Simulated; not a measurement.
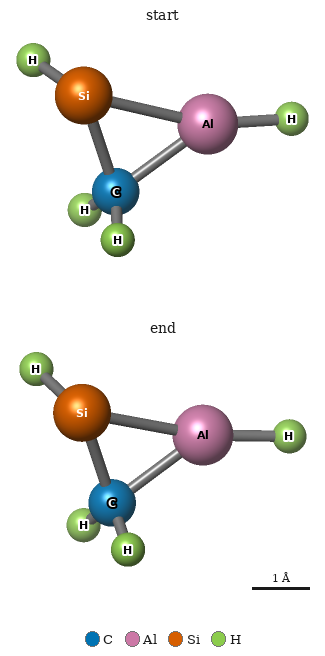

The structure of CH₄AlSi (multiplicity 2) before (top) and after (bottom) a relaxation, at one scale.

The picture is a ball-and-stick view, seen face on.

Method: UKS PBE0-D4/def2-TZVP. Set-up: force threshold 0.005 eV/Å; at most 200 steps.

### Describe what moved and what it gained.

The atom that moves furthest after the best rigid fit is an H atom (0.19 Å). By element the largest moves are H 0.19 Å, Al 0.14 Å, Si 0.08 Å, C 0.07 Å. Some distances before and after: C–Si 2.004 → 1.902 Å, Al–Si 2.377 → 2.336 Å, Al–H 1.606 → 1.581 Å, Al–C 2.011 → 1.992 Å. Among the angles between lasting bonds that change: Al–C–H 113.2° → 103.8°, Si–C–H 119.0° → 124.0°, Al–Si–H 113.2° → 108.2°. After 7 accepted moves (8 points after the start) the energy has fallen by 14.6 kJ/mol. Largest force component: 1.2 eV/Å at the start, 0.0014 eV/Å at the end. The line search rejected the trial step at point 5 of the run, counted from 0. Cost: 36 s on 2 threads of Arm Neoverse V1, on a shared host.
